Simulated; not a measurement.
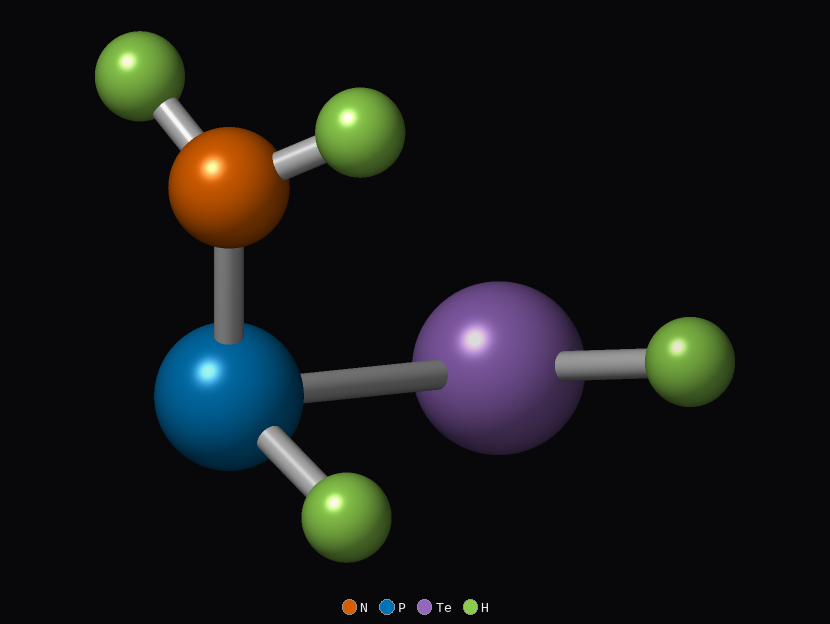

Starting geometry of the run.

The calculation was set up as follows.

```yaml
crystal:
  periodic: [false, false, false]
  atoms:
    - {symbol: N, position_ang: [-1.042355, 0.669579, -0.481511]}
    - {symbol: P, position_ang: [-0.525020, -0.027394, 0.971467]}
    - {symbol: Te, position_ang: [1.106685, -1.862475, 0.487174]}
    - {symbol: H, position_ang: [-1.859062, 0.231990, -0.881154]}
    - {symbol: H, position_ang: [-0.366523, 0.895398, -1.196481]}
    - {symbol: H, position_ang: [0.485224, 0.918664, 1.265866]}
    - {symbol: H, position_ang: [2.262251, -0.893962, -0.210860]}
basis:
  gaussian: {orbitals: def2-SVP}
hamiltonian: {xc: {name: PBE}, dispersion: d3bj}
md: {timestep: 1 fs, n_steps: 20, ensemble: nvt_langevin, temperature: 500, initial_velocities: maxwell_boltzmann, friction: 0.01, seed: 124}
```

It was started with:

```sh
dft run in.yaml --threads 2 --pin off --events-out ev --progress --plain --max-ram 4352MiB
```

What the program printed (its end):

```
mean field -18126.58273956 eV, -666.1396290398 hartree, gradient 1.8e-5 eV, S^2 0.000000; 1 other end points of the search recorded, 0 dependent functions left out
the calculation of the forces begins
reference -18126.58277104 eV, -666.1396301966 hartree; 25, 25 occupied and 53, 53 virtual orbitals, 931 factors
md step    20: t =    20.00 fs  T =   333.6 K  F+E_penalty+E_count = -18126.74759881 eV  E_kin = 0.301873 eV  (28 SCF iters, 3 dispersion substeps)
Total energy: -18126.74763028 eV, -666.1456886621 hartree
Atom 0 at    -1.145542     0.632390    -0.534897 Å, force    -1.823166    -1.149840     1.261831 eV/Å
Atom 1 at    -0.463114     0.001451     0.947376 Å, force    -0.582202     0.903300    -0.768730 eV/Å
Atom 2 at     1.125228    -1.873514     0.499652 Å, force    -0.056279    -0.900427     0.088969 eV/Å
Atom 3 at    -1.959029     0.064155    -0.858677 Å, force     0.296482     0.267449     0.633389 eV/Å
Atom 4 at    -0.709705     0.865909    -1.393249 Å, force     1.609628     0.573639    -1.109156 eV/Å
Atom 5 at     0.512035     1.048248     1.099625 Å, force     0.133665    -0.139401     0.059735 eV/Å
Atom 6 at     2.577939    -1.122193     0.270772 Å, force     0.421872     0.445281    -0.166037 eV/Å
Dipole moment:    -0.048872     0.179943    -0.335099 e Å
```

Self-consistency was reached.

Timing: the run behind this (7 atoms in its input) took 23 s on 2 threads of Arm Neoverse V2. The host was shared with other jobs. The program was a development build.
